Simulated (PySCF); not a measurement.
## Electronic structure of C2H5F3P2Si in real space

Input file:

```
{"job": {"kind": "nmr", "xc": "PBE0", "basis": "pcSseg-1"}, "charge": 0, "multiplicity": 1}
F     -1.454519    -1.470602    -2.131646
C     -1.822842    -1.413260    -0.876821
F     -2.879512    -2.142617    -0.648339
C     -1.175558    -0.690493     0.043999
F     -1.653865    -0.728171     1.301724
Si     0.334266     0.389133    -0.242963
P      2.057802    -0.542394     0.891732
P     -0.213544     2.426614     0.574297
H      0.553257     0.480407    -1.715178
H      3.006610     0.382955     0.355036
H      2.313957    -1.528331    -0.112093
H      1.145614     2.868793     0.628074
H     -0.206291     1.951394     1.922239
```

Run with:

```sh
OMP_NUM_THREADS=1 python probes_run.py task.json out
```

Geometry: PBE0-D3(BJ)/def2-SVP.

The calculation used PBE0/pcSseg-1, SCF density, gas phase, non-relativistic in PySCF 2.14.0.

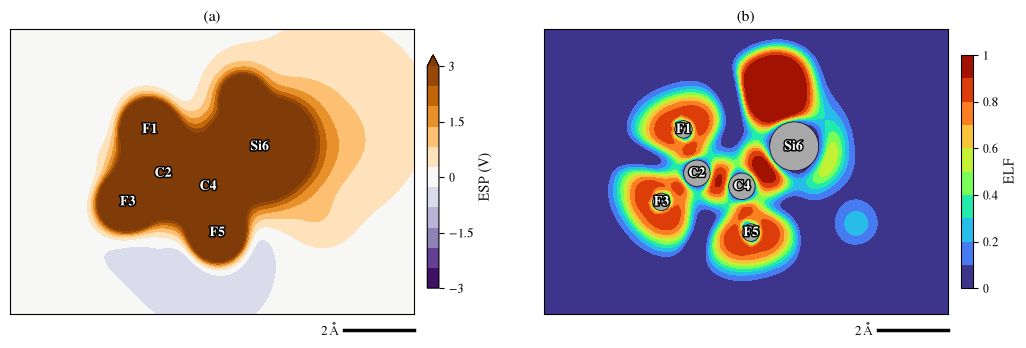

Figure 1. (a) electrostatic potential; (b) electron localisation function on the plane of atoms C2, C4 and F5. Grey discs cover the atomic cores in the ELF map.

### What do the fields say about this system?

The plane passes through F, C and Si nuclei. C–F (1.30 Å): the ELF peaks at about 0.85 between the atoms (a shared but strongly polarised pair). C–C (1.34 Å): the ELF peaks at about 0.90 between the atoms: a multiple bond. C–Si (1.88 Å): the ELF peaks at about 0.95 between the atoms; a covalent bond. C–F (1.35 Å): the ELF peaks at about 0.85 between the atoms, as expected for a shared but strongly polarised pair. The ELF also peaks beside F5, F3 and F1, away from the bonds: lone-pair regions. In this plane, outside the dense part of the molecule, the potential is most negative (−0.7 V) near F5.

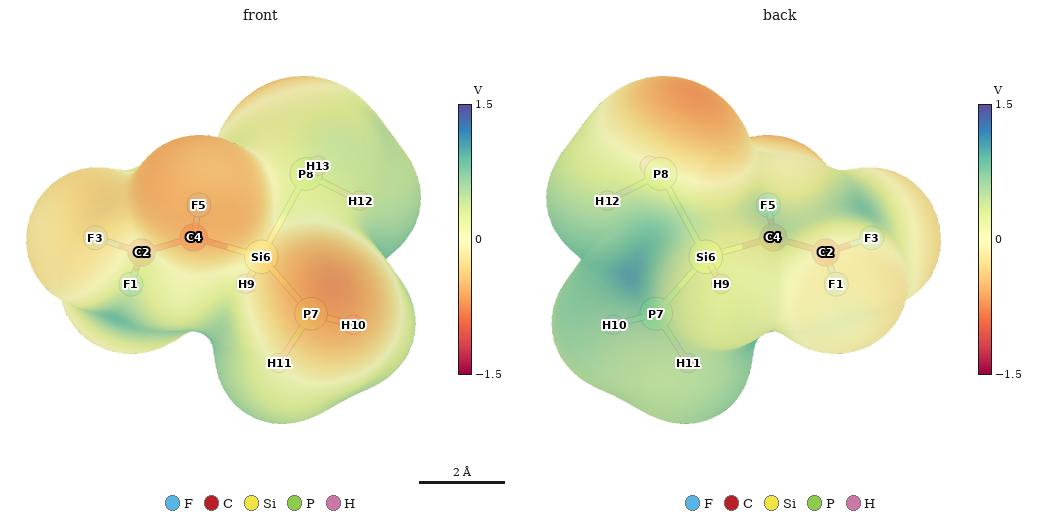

Figure 2. The electrostatic potential painted on the density surface at 0.001 e/bohr³, seen from the front and from behind; the colour scale runs from red (negative) to blue (positive).

### Where is the surface potential most negative and most positive?

The most negative region (about −0.7 V, or −16 kcal/mol for a unit charge) lies over P7 and P8, the most positive (about +1.0 V, or +23 kcal/mol for a unit charge) over Si6.

The PBE0/pcSseg-1 NMR shielding run behind this (13 atoms in its input) took 32 s (wall time) on one thread of Arm Neoverse V2, with a peak memory of 0.8 GiB. The host was shared, so the time is rough.
